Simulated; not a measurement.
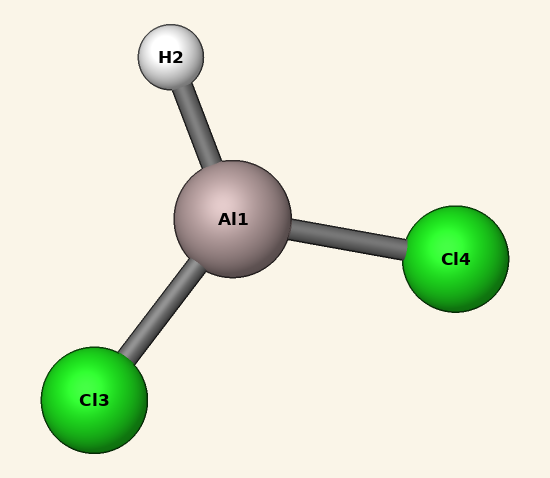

The questions are on Mulliken charges. The geometry was computed by an optimisation with PBE0-D4/def2-TZVP. Method: RKS PBE0-D4/def2-TZVP.

Give the Mulliken charges atom by atom.

| atom | value (e) |
| --- | --- |
| Al1 | 0.53 |
| H2 | −0.07 |
| Cl3 | −0.23 |
| Cl4 | −0.23 |

Mulliken values depend strongly on the basis set and can even reverse the polarity of a bond.

A run of the PBE0-D4/def2-TZVP relaxation behind this (4 atoms in its input) took 4.9 s (wall time) on 4 threads of Arm Neoverse V2. The host was shared, so the time is rough. The program was a development build.
